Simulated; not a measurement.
# Cl3FH2Sn: the cost of one run

All numbers below are computed with an electronic-structure code (RKS PBE0-D4/def2-SVP).

## 1. The system as given

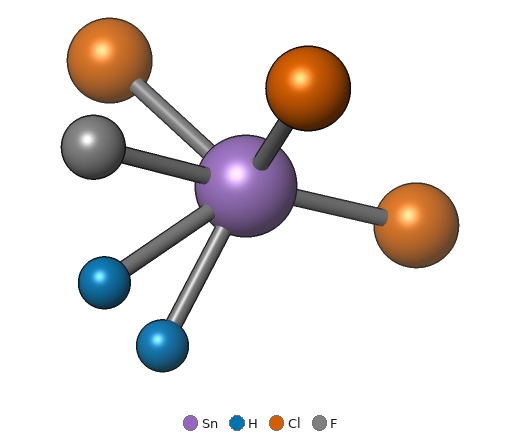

Start, viewed from a chosen angle; tin purple, hydrogen blue, chlorine orange, fluorine grey.

Coordinates:

```xyz
7

Sn    0.0000    0.0000    0.0000
H     0.0000    0.0000    2.0900
Cl    2.2726    0.0000   -0.8025
Cl   -1.1351    1.9666   -0.8025
Cl   -1.1351   -1.9666   -0.8025
F    -2.0593    0.0000    0.6842
H    -1.0838    0.0000    1.8933
```

## 2. Pulling towards end A

Springs on the bonds that form and break draw the guess towards this end; the thresholds are loose.

The input, input.yaml:

```yaml
crystal:
  periodic: [false, false, false]
  atoms:
    - { symbol: Sn, position_ang: [0.0, 0.0, 0.0] }
    - { symbol: H, position_ang: [0.0, 0.0, 2.09] }
    - { symbol: Cl, position_ang: [2.2726, 0.0, -0.8025] }
    - { symbol: Cl, position_ang: [-1.1351, 1.9666, -0.8025] }
    - { symbol: Cl, position_ang: [-1.1351, -1.9666, -0.8025] }
    - { symbol: F, position_ang: [-2.0593, 0.0, 0.6842] }
    - { symbol: H, position_ang: [-1.0838, 0.0, 1.8933] }
basis:
  gaussian: { orbitals: def2-SVP }
hamiltonian:
  xc: pbe0
  dispersion: d4
relax:
  f_tol: 0.15
  max_steps: 25
  restrain:
    - { distance: [0, 5], at: 3.07, k: 30.0 }
    - { distance: [6, 1], at: 1.86, k: 30.0 }
    - { distance: [0, 1], at: 1.74, k: 30.0 }
    - { distance: [6, 5], at: 0.92, k: 30.0 }
```

Launch:

```bash
> dft run input.yaml --threads 2 --pin off --max-ram 3072MiB --backend cpu --events-out ev --progress --plain --runs-dir out
```

What time and memory should one allow on 2 threads of Arm Neoverse V1, shared host?

About 36 s, with a peak of 0.27 GiB.
